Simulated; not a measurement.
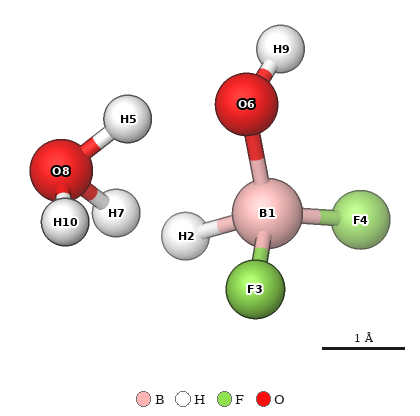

**Figure 1.** The starting structure (ball-and-stick view, seen at a tilt; atoms are numbered from 1 in the order of the input). Bond lengths as drawn: B–F 1.37 to 1.39 Å, B–H 1.36 Å, B–O 1.47 Å and H–O 0.96 to 1.16 Å.

## Molecular dynamics, with input and output: BH5O2F2 (part 1 of 3)

- system: BH5O2F2
- method: RKS PBE0-D4/cc-pVDZ

It belongs to a series of runs on one base structure; here: dynamics from the highest image of the converged band. Figures and captions count atoms from 1; the log counts them from 0 in places.

The input:
```yaml
crystal:
  periodic: [false, false, false]
  atoms:
    - { symbol: B, position_ang: [-0.508749, -0.012184, -0.824148] }
    - { symbol: H, position_ang: [-0.530815, -1.163005, -0.09324] }
    - { symbol: F, position_ang: [0.676548, -0.070114, -1.538641] }
    - { symbol: F, position_ang: [-1.665961, -0.037536, -1.550521] }
    - { symbol: H, position_ang: [0.548692, 0.473762, 1.032606] }
    - { symbol: O, position_ang: [-0.426844, 1.112351, 0.121605] }
    - { symbol: H, position_ang: [0.297903, -0.954171, 0.58224] }
    - { symbol: O, position_ang: [1.077758, -0.406441, 1.246746] }
    - { symbol: H, position_ang: [-1.308364, 1.408232, 0.378073] }
    - { symbol: H, position_ang: [1.839832, -0.350993, 0.645279] }
basis:
  gaussian: { orbitals: cc-pVDZ }
hamiltonian:
  xc: pbe0
  dispersion: d4
md:
  timestep: 0.5
  n_steps: 200
  ensemble: nve
  temperature: 100.0
  initial_velocities: maxwell_boltzmann
  seed: 7695
```

Machine: 2 threads of AMD EPYC (Zen 3), 24 GiB of memory available, shared host.

Launch command:
```bash
dft run input.yaml --threads 2 --pin off --max-ram 3072MiB --backend cpu --events-out ev --progress --plain --runs-dir out
```

What the program printed:
```
Engine: dft, x86_64-unknown-linux-gnu
Functional definition: PBE0
  parameter a = 0.25
  parameter kappa = 0.804
  parameter beta = 0.06672455060314922
  exchange = (1 - a)*pbe_x(kappa = kappa, mu = beta*pi^2/3) + a*exact_x
  correlation = pbe_c(beta = beta)
976 factors; integrals over basis functions are off by at most 4.1e-4 eV
mean field evaluation 1: about -10273.2969 eV, gradient 5.8e1 eV
mean field evaluation 2: about -10270.0339 eV, gradient 7.3e1 eV
mean field evaluation 4: about -10278.4981 eV, gradient 1.4e0 eV
mean field evaluation 8: about -10278.5517 eV, gradient 9.2e-2 eV
mean field -10278.55171435 eV, -377.7298084498 hartree, gradient 3.4e-5 eV, S^2 0.000000; 0 other end points of the search recorded, 0 dependent functions left out
the calculation of the forces begins
reference -10278.55173576 eV, -377.7298092365 hartree; 22, 22 occupied and 73, 73 virtual orbitals, 976 factors
md step     0: t =     0.00 fs  T =   100.0 K  F+E_penalty+E_count = -10278.66207705 eV  E_kin = 0.103408 eV  conserved = -10278.55866905 eV  (25 SCF iters)
these checks for a lower state are left out or cut short: starts, cluster_reference, orbital_swaps, neighbouring_geometries, increment
976 factors; integrals over basis functions are off by at most 4.1e-4 eV
mean field evaluation 16: about -10278.4990 eV, gradient 6.1e-1 eV
mean field -10278.54985835 eV, -377.7297402429 hartree, gradient 1.0e-5 eV, S^2 0.000000; 0 other end points of the search recorded, 0 dependent functions left out
the calculation of the forces begins
reference -10278.54987975 eV, -377.7297410294 hartree; 22, 22 occupied and 73, 73 virtual orbitals, 976 factors
md step     1: t =     0.50 fs  T =    98.4 K  F+E_penalty+E_count = -10278.66042263 eV  E_kin = 0.101779 eV  conserved = -10278.55864339 eV  (30 SCF iters)
[... from here on the SCF iterations and repeated set-up lines of each step are left out, up to the last step ...]
md step     2: t =     1.00 fs  T =    94.0 K  F+E_penalty+E_count = -10278.65584232 eV  E_kin = 0.097252 eV  conserved = -10278.55859017 eV  (30 SCF iters)
md step     3: t =     1.50 fs  T =    87.6 K  F+E_penalty+E_count = -10278.64913764 eV  E_kin = 0.090613 eV  conserved = -10278.55852491 eV  (31 SCF iters)
md step     4: t =     2.00 fs  T =    80.1 K  F+E_penalty+E_count = -10278.64130643 eV  E_kin = 0.082842 eV  conserved = -10278.55846475 eV  (24 SCF iters)
md step     5: t =     2.50 fs  T =    72.4 K  F+E_penalty+E_count = -10278.63327727 eV  E_kin = 0.074856 eV  conserved = -10278.55842161 eV  (24 SCF iters)
md step     6: t =     3.00 fs  T =    65.1 K  F+E_penalty+E_count = -10278.62572422 eV  E_kin = 0.067326 eV  conserved = -10278.55839777 eV  (23 SCF iters)
md step     7: t =     3.50 fs  T =    58.6 K  F+E_penalty+E_count = -10278.61902880 eV  E_kin = 0.060642 eV  conserved = -10278.55838682 eV  (23 SCF iters)
md step     8: t =     4.00 fs  T =    53.2 K  F+E_penalty+E_count = -10278.61337319 eV  E_kin = 0.054994 eV  conserved = -10278.55837948 eV  (23 SCF iters)
md step     9: t =     4.50 fs  T =    48.8 K  F+E_penalty+E_count = -10278.60887989 eV  E_kin = 0.050510 eV  conserved = -10278.55836960 eV  (23 SCF iters)
md step    10: t =     5.00 fs  T =    45.8 K  F+E_penalty+E_count = -10278.60570558 eV  E_kin = 0.047348 eV  conserved = -10278.55835728 eV  (23 SCF iters)
md step    11: t =     5.50 fs  T =    44.2 K  F+E_penalty+E_count = -10278.60403916 eV  E_kin = 0.045691 eV  conserved = -10278.55834825 eV  (23 SCF iters)
md step    12: t =     6.00 fs  T =    44.2 K  F+E_penalty+E_count = -10278.60401459 eV  E_kin = 0.045665 eV  conserved = -10278.55835008 eV  (23 SCF iters)
md step    13: t =     6.50 fs  T =    45.7 K  F+E_penalty+E_count = -10278.60559386 eV  E_kin = 0.047226 eV  conserved = -10278.55836799 eV  (23 SCF iters)
md step    14: t =     7.00 fs  T =    48.4 K  F+E_penalty+E_count = -10278.60848703 eV  E_kin = 0.050086 eV  conserved = -10278.55840143 eV  (23 SCF iters)
md step    15: t =     7.50 fs  T =    51.9 K  F+E_penalty+E_count = -10278.61216000 eV  E_kin = 0.053716 eV  conserved = -10278.55844380 eV  (31 SCF iters)
md step    16: t =     8.00 fs  T =    55.6 K  F+E_penalty+E_count = -10278.61594005 eV  E_kin = 0.057456 eV  conserved = -10278.55848422 eV  (31 SCF iters)
md step    17: t =     8.50 fs  T =    58.7 K  F+E_penalty+E_count = -10278.61918768 eV  E_kin = 0.060676 eV  conserved = -10278.55851173 eV  (31 SCF iters)
md step    18: t =     9.00 fs  T =    60.9 K  F+E_penalty+E_count = -10278.62146894 eV  E_kin = 0.062949 eV  conserved = -10278.55851991 eV  (31 SCF iters)
md step    19: t =     9.50 fs  T =    62.0 K  F+E_penalty+E_count = -10278.62265613 eV  E_kin = 0.064146 eV  conserved = -10278.55850971 eV  (27 SCF iters)
md step    20: t =    10.00 fs  T =    62.3 K  F+E_penalty+E_count = -10278.62291206 eV  E_kin = 0.064423 eV  conserved = -10278.55848901 eV  (31 SCF iters)
md step    21: t =    10.50 fs  T =    62.0 K  F+E_penalty+E_count = -10278.62256694 eV  E_kin = 0.064099 eV  conserved = -10278.55846827 eV  (31 SCF iters)
md step    22: t =    11.00 fs  T =    61.4 K  F+E_penalty+E_count = -10278.62195574 eV  E_kin = 0.063501 eV  conserved = -10278.55845506 eV  (30 SCF iters)
md step    23: t =    11.50 fs  T =    60.8 K  F+E_penalty+E_count = -10278.62130427 eV  E_kin = 0.062855 eV  conserved = -10278.55844889 eV  (30 SCF iters)
md step    24: t =    12.00 fs  T =    60.2 K  F+E_penalty+E_count = -10278.62072662 eV  E_kin = 0.062282 eV  conserved = -10278.55844422 eV  (30 SCF iters)
md step    25: t =    12.50 fs  T =    59.8 K  F+E_penalty+E_count = -10278.62031269 eV  E_kin = 0.061879 eV  conserved = -10278.55843353 eV  (30 SCF iters)
md step    26: t =    13.00 fs  T =    59.8 K  F+E_penalty+E_count = -10278.62023925 eV  E_kin = 0.061825 eV  conserved = -10278.55841394 eV  (30 SCF iters)
md step    27: t =    13.50 fs  T =    60.4 K  F+E_penalty+E_count = -10278.62081745 eV  E_kin = 0.062429 eV  conserved = -10278.55838886 eV  (30 SCF iters)
md step    28: t =    14.00 fs  T =    62.0 K  F+E_penalty+E_count = -10278.62244063 eV  E_kin = 0.064074 eV  conserved = -10278.55836665 eV  (24 SCF iters)
md step    29: t =    14.50 fs  T =    64.9 K  F+E_penalty+E_count = -10278.62545359 eV  E_kin = 0.067096 eV  conserved = -10278.55835720 eV  (24 SCF iters)
md step    30: t =    15.00 fs  T =    69.3 K  F+E_penalty+E_count = -10278.63000425 eV  E_kin = 0.071638 eV  conserved = -10278.55836606 eV  (24 SCF iters)
md step    31: t =    15.50 fs  T =    75.0 K  F+E_penalty+E_count = -10278.63595347 eV  E_kin = 0.077561 eV  conserved = -10278.55839233 eV  (30 SCF iters)
md step    32: t =    16.00 fs  T =    81.7 K  F+E_penalty+E_count = -10278.64288841 eV  E_kin = 0.084460 eV  conserved = -10278.55842834 eV  (30 SCF iters)
md step    33: t =    16.50 fs  T =    88.8 K  F+E_penalty+E_count = -10278.65024583 eV  E_kin = 0.091784 eV  conserved = -10278.55846141 eV  (30 SCF iters)
md step    34: t =    17.00 fs  T =    95.8 K  F+E_penalty+E_count = -10278.65750751 eV  E_kin = 0.099028 eV  conserved = -10278.55847927 eV  (30 SCF iters)
md step    35: t =    17.50 fs  T =   102.4 K  F+E_penalty+E_count = -10278.66439094 eV  E_kin = 0.105916 eV  conserved = -10278.55847511 eV  (30 SCF iters)
md step    36: t =    18.00 fs  T =   108.8 K  F+E_penalty+E_count = -10278.67095355 eV  E_kin = 0.112502 eV  conserved = -10278.55845129 eV  (30 SCF iters)
md step    37: t =    18.50 fs  T =   115.2 K  F+E_penalty+E_count = -10278.67755716 eV  E_kin = 0.119139 eV  conserved = -10278.55841857 eV  (30 SCF iters)
md step    38: t =    19.00 fs  T =   122.1 K  F+E_penalty+E_count = -10278.68470251 eV  E_kin = 0.126311 eV  conserved = -10278.55839120 eV  (27 SCF iters)
md step    39: t =    19.50 fs  T =   130.0 K  F+E_penalty+E_count = -10278.69281106 eV  E_kin = 0.134431 eV  conserved = -10278.55837983 eV  (30 SCF iters)
md step    40: t =    20.00 fs  T =   138.9 K  F+E_penalty+E_count = -10278.70206327 eV  E_kin = 0.143677 eV  conserved = -10278.55838594 eV  (30 SCF iters)
md step    41: t =    20.50 fs  T =   148.9 K  F+E_penalty+E_count = -10278.71237586 eV  E_kin = 0.153974 eV  conserved = -10278.55840156 eV  (30 SCF iters)
md step    42: t =    21.00 fs  T =   159.7 K  F+E_penalty+E_count = -10278.72352348 eV  E_kin = 0.165109 eV  conserved = -10278.55841404 eV  (30 SCF iters)
md step    43: t =    21.50 fs  T =   171.1 K  F+E_penalty+E_count = -10278.73533048 eV  E_kin = 0.176916 eV  conserved = -10278.55841402 eV  (30 SCF iters)
md step    44: t =    22.00 fs  T =   183.2 K  F+E_penalty+E_count = -10278.74781787 eV  E_kin = 0.189417 eV  conserved = -10278.55840061 eV  (30 SCF iters)
md step    45: t =    22.50 fs  T =   196.2 K  F+E_penalty+E_count = -10278.76121987 eV  E_kin = 0.202838 eV  conserved = -10278.55838227 eV  (30 SCF iters)
md step    46: t =    23.00 fs  T =   210.3 K  F+E_penalty+E_count = -10278.77586244 eV  E_kin = 0.217492 eV  conserved = -10278.55837080 eV  (30 SCF iters)
md step    47: t =    23.50 fs  T =   225.9 K  F+E_penalty+E_count = -10278.79198536 eV  E_kin = 0.233612 eV  conserved = -10278.55837379 eV  (30 SCF iters)
md step    48: t =    24.00 fs  T =   242.9 K  F+E_penalty+E_count = -10278.80961553 eV  E_kin = 0.251224 eV  conserved = -10278.55839128 eV  (30 SCF iters)
md step    49: t =    24.50 fs  T =   261.2 K  F+E_penalty+E_count = -10278.82855295 eV  E_kin = 0.270136 eV  conserved = -10278.55841667 eV  (30 SCF iters)
md step    50: t =    25.00 fs  T =   280.5 K  F+E_penalty+E_count = -10278.84846213 eV  E_kin = 0.290024 eV  conserved = -10278.55843820 eV  (30 SCF iters, 3 dispersion substeps)
md step    51: t =    25.50 fs  T =   300.3 K  F+E_penalty+E_count = -10278.86901347 eV  E_kin = 0.310561 eV  conserved = -10278.55845228 eV  (31 SCF iters, 3 dispersion substeps)
md step    52: t =    26.00 fs  T =   320.6 K  F+E_penalty+E_count = -10278.88997696 eV  E_kin = 0.331518 eV  conserved = -10278.55845874 eV  (31 SCF iters, 3 dispersion substeps)
md step    53: t =    26.50 fs  T =   341.1 K  F+E_penalty+E_count = -10278.91122684 eV  E_kin = 0.352764 eV  conserved = -10278.55846282 eV  (31 SCF iters, 3 dispersion substeps)
md step    54: t =    27.00 fs  T =   361.9 K  F+E_penalty+E_count = -10278.93266838 eV  E_kin = 0.374198 eV  conserved = -10278.55847027 eV  (31 SCF iters, 3 dispersion substeps)
md step    55: t =    27.50 fs  T =   382.6 K  F+E_penalty+E_count = -10278.95415686 eV  E_kin = 0.395674 eV  conserved = -10278.55848300 eV  (31 SCF iters, 3 dispersion substeps)
md step    56: t =    28.00 fs  T =   403.2 K  F+E_penalty+E_count = -10278.97547376 eV  E_kin = 0.416976 eV  conserved = -10278.55849758 eV  (27 SCF iters, 3 dispersion substeps)
md step    57: t =    28.50 fs  T =   423.4 K  F+E_penalty+E_count = -10278.99637910 eV  E_kin = 0.437871 eV  conserved = -10278.55850776 eV  (31 SCF iters, 3 dispersion substeps)
md step    58: t =    29.00 fs  T =   443.1 K  F+E_penalty+E_count = -10279.01670710 eV  E_kin = 0.458200 eV  conserved = -10278.55850736 eV  (29 SCF iters, 3 dispersion substeps)
md step    59: t =    29.50 fs  T =   462.2 K  F+E_penalty+E_count = -10279.03645489 eV  E_kin = 0.477960 eV  conserved = -10278.55849439 eV  (29 SCF iters, 3 dispersion substeps)
md step    60: t =    30.00 fs  T =   481.0 K  F+E_penalty+E_count = -10279.05581487 eV  E_kin = 0.497342 eV  conserved = -10278.55847271 eV  (30 SCF iters, 3 dispersion substeps)
md step    61: t =    30.50 fs  T =   499.6 K  F+E_penalty+E_count = -10279.07512405 eV  E_kin = 0.516673 eV  conserved = -10278.55845061 eV  (30 SCF iters, 3 dispersion substeps)
md step    62: t =    31.00 fs  T =   518.6 K  F+E_penalty+E_count = -10279.09473386 eV  E_kin = 0.536294 eV  conserved = -10278.55843964 eV  (30 SCF iters, 3 dispersion substeps)
md step    63: t =    31.50 fs  T =   538.0 K  F+E_penalty+E_count = -10279.11483423 eV  E_kin = 0.556386 eV  conserved = -10278.55844800 eV  (30 SCF iters, 3 dispersion substeps)
md step    64: t =    32.00 fs  T =   557.8 K  F+E_penalty+E_count = -10279.13532243 eV  E_kin = 0.576848 eV  conserved = -10278.55847406 eV  (30 SCF iters, 3 dispersion substeps)
md step    65: t =    32.50 fs  T =   577.6 K  F+E_penalty+E_count = -10279.15582046 eV  E_kin = 0.597316 eV  conserved = -10278.55850466 eV  (30 SCF iters, 3 dispersion substeps)
md step    66: t =    33.00 fs  T =   597.0 K  F+E_penalty+E_count = -10279.17587965 eV  E_kin = 0.617360 eV  conserved = -10278.55851996 eV  (30 SCF iters, 3 dispersion substeps)
md step    67: t =    33.50 fs  T =   615.8 K  F+E_penalty+E_count = -10279.19528040 eV  E_kin = 0.636772 eV  conserved = -10278.55850791 eV  (30 SCF iters, 3 dispersion substeps)
md step    68: t =    34.00 fs  T =   634.1 K  F+E_penalty+E_count = -10279.21420779 eV  E_kin = 0.655731 eV  conserved = -10278.55847728 eV  (30 SCF iters, 3 dispersion substeps)
md step    69: t =    34.50 fs  T =   652.4 K  F+E_penalty+E_count = -10279.23311647 eV  E_kin = 0.674662 eV  conserved = -10278.55845475 eV  (30 SCF iters, 3 dispersion substeps)
md step    70: t =    35.00 fs  T =   671.0 K  F+E_penalty+E_count = -10279.25233112 eV  E_kin = 0.693866 eV  conserved = -10278.55846465 eV  (30 SCF iters, 3 dispersion substeps)
md step    71: t =    35.50 fs  T =   689.7 K  F+E_penalty+E_count = -10279.27169107 eV  E_kin = 0.713185 eV  conserved = -10278.55850643 eV  (30 SCF iters, 3 dispersion substeps)
md step    72: t =    36.00 fs  T =   707.9 K  F+E_penalty+E_count = -10279.29055921 eV  E_kin = 0.732004 eV  conserved = -10278.55855481 eV  (30 SCF iters, 3 dispersion substeps)
md step    73: t =    36.50 fs  T =   724.9 K  F+E_penalty+E_count = -10279.30819793 eV  E_kin = 0.749617 eV  conserved = -10278.55858128 eV  (30 SCF iters, 3 dispersion substeps)
md step    74: t =    37.00 fs  T =   740.4 K  F+E_penalty+E_count = -10279.32419999 eV  E_kin = 0.765625 eV  conserved = -10278.55857515 eV  (30 SCF iters, 3 dispersion substeps)
md step    75: t =    37.50 fs  T =   754.4 K  F+E_penalty+E_count = -10279.33865606 eV  E_kin = 0.780108 eV  conserved = -10278.55854776 eV  (27 SCF iters, 3 dispersion substeps)
md step    76: t =    38.00 fs  T =   767.3 K  F+E_penalty+E_count = -10279.35198760 eV  E_kin = 0.793466 eV  conserved = -10278.55852159 eV  (30 SCF iters, 3 dispersion substeps)
md step    77: t =    38.50 fs  T =   779.5 K  F+E_penalty+E_count = -10279.36460290 eV  E_kin = 0.806087 eV  conserved = -10278.55851634 eV  (29 SCF iters, 3 dispersion substeps)
md step    78: t =    39.00 fs  T =   791.1 K  F+E_penalty+E_count = -10279.37659303 eV  E_kin = 0.818053 eV  conserved = -10278.55853964 eV  (29 SCF iters, 3 dispersion substeps)
md step    79: t =    39.50 fs  T =   801.7 K  F+E_penalty+E_count = -10279.38761853 eV  E_kin = 0.829036 eV  conserved = -10278.55858233 eV  (29 SCF iters, 3 dispersion substeps)
md step    80: t =    40.00 fs  T =   810.8 K  F+E_penalty+E_count = -10279.39704989 eV  E_kin = 0.838428 eV  conserved = -10278.55862167 eV  (29 SCF iters, 3 dispersion substeps)
md step    81: t =    40.50 fs  T =   817.8 K  F+E_penalty+E_count = -10279.40432137 eV  E_kin = 0.845691 eV  conserved = -10278.55863037 eV  (29 SCF iters, 3 dispersion substeps)
md step    82: t =    41.00 fs  T =   822.7 K  F+E_penalty+E_count = -10279.40934190 eV  E_kin = 0.850747 eV  conserved = -10278.55859474 eV  (29 SCF iters, 3 dispersion substeps)
md step    83: t =    41.50 fs  T =   826.0 K  F+E_penalty+E_count = -10279.41269061 eV  E_kin = 0.854161 eV  conserved = -10278.55852941 eV  (30 SCF iters, 3 dispersion substeps)
md step    84: t =    42.00 fs  T =   828.7 K  F+E_penalty+E_count = -10279.41537206 eV  E_kin = 0.856895 eV  conserved = -10278.55847698 eV  (29 SCF iters, 3 dispersion substeps)
md step    85: t =    42.50 fs  T =   831.4 K  F+E_penalty+E_count = -10279.41817852 eV  E_kin = 0.859702 eV  conserved = -10278.55847627 eV  (29 SCF iters, 3 dispersion substeps)
md step    86: t =    43.00 fs  T =   834.1 K  F+E_penalty+E_count = -10279.42110713 eV  E_kin = 0.862577 eV  conserved = -10278.55852972 eV  (29 SCF iters, 3 dispersion substeps)
md step    87: t =    43.50 fs  T =   836.2 K  F+E_penalty+E_count = -10279.42333315 eV  E_kin = 0.864736 eV  conserved = -10278.55859691 eV  (29 SCF iters, 3 dispersion substeps)
md step    88: t =    44.00 fs  T =   836.7 K  F+E_penalty+E_count = -10279.42381861 eV  E_kin = 0.865191 eV  conserved = -10278.55862764 eV  (29 SCF iters, 3 dispersion substeps)
md step    89: t =    44.50 fs  T =   835.0 K  F+E_penalty+E_count = -10279.42207399 eV  E_kin = 0.863474 eV  conserved = -10278.55859987 eV  (29 SCF iters, 3 dispersion substeps)
md step    90: t =    45.00 fs  T =   831.6 K  F+E_penalty+E_count = -10279.41849666 eV  E_kin = 0.859964 eV  conserved = -10278.55853269 eV  (30 SCF iters, 3 dispersion substeps)
md step    91: t =    45.50 fs  T =   827.4 K  F+E_penalty+E_count = -10279.41409744 eV  E_kin = 0.855631 eV  conserved = -10278.55846686 eV  (30 SCF iters, 3 dispersion substeps)
md step    92: t =    46.00 fs  T =   823.4 K  F+E_penalty+E_count = -10279.40988295 eV  E_kin = 0.851445 eV  conserved = -10278.55843800 eV  (30 SCF iters, 3 dispersion substeps)
md step    93: t =    46.50 fs  T =   819.9 K  F+E_penalty+E_count = -10279.40630066 eV  E_kin = 0.847841 eV  conserved = -10278.55845962 eV  (30 SCF iters, 3 dispersion substeps)
md step    94: t =    47.00 fs  T =   816.7 K  F+E_penalty+E_count = -10279.40302540 eV  E_kin = 0.844502 eV  conserved = -10278.55852312 eV  (27 SCF iters, 3 dispersion substeps)
md step    95: t =    47.50 fs  T =   812.8 K  F+E_penalty+E_count = -10279.39913475 eV  E_kin = 0.840547 eV  conserved = -10278.55858786 eV  (30 SCF iters, 3 dispersion substeps)
md step    96: t =    48.00 fs  T =   807.5 K  F+E_penalty+E_count = -10279.39364504 eV  E_kin = 0.835027 eV  conserved = -10278.55861762 eV  (30 SCF iters, 3 dispersion substeps)
md step    97: t =    48.50 fs  T =   800.3 K  F+E_penalty+E_count = -10279.38611587 eV  E_kin = 0.827530 eV  conserved = -10278.55858574 eV  (30 SCF iters, 3 dispersion substeps)
md step    98: t =    49.00 fs  T =   791.6 K  F+E_penalty+E_count = -10279.37705457 eV  E_kin = 0.818555 eV  conserved = -10278.55849939 eV  (29 SCF iters, 3 dispersion substeps)
md step    99: t =    49.50 fs  T =   782.7 K  F+E_penalty+E_count = -10279.36778460 eV  E_kin = 0.809379 eV  conserved = -10278.55840554 eV  (31 SCF iters, 3 dispersion substeps)
md step   100: t =    50.00 fs  T =   775.0 K  F+E_penalty+E_count = -10279.35972835 eV  E_kin = 0.801366 eV  conserved = -10278.55836252 eV  (31 SCF iters, 3 dispersion substeps)
md step   101: t =    50.50 fs  T =   768.9 K  F+E_penalty+E_count = -10279.35352483 eV  E_kin = 0.795128 eV  conserved = -10278.55839650 eV  (31 SCF iters, 3 dispersion substeps)
md step   102: t =    51.00 fs  T =   764.1 K  F+E_penalty+E_count = -10279.34864207 eV  E_kin = 0.790164 eV  conserved = -10278.55847780 eV  (31 SCF iters, 3 dispersion substeps)
md step   103: t =    51.50 fs  T =   759.4 K  F+E_penalty+E_count = -10279.34382584 eV  E_kin = 0.785282 eV  conserved = -10278.55854400 eV  (31 SCF iters, 3 dispersion substeps)
md step   104: t =    52.00 fs  T =   753.8 K  F+E_penalty+E_count = -10279.33804636 eV  E_kin = 0.779500 eV  conserved = -10278.55854617 eV  (31 SCF iters, 3 dispersion substeps)
```

The PBE0-D4/cc-pVDZ dynamics run behind this (10 atoms in its input) needed 5.6 min of wall time on 2 threads of AMD EPYC 7B13 (Zen 3). The machine was shared, so the time is rough. The program was a development build.
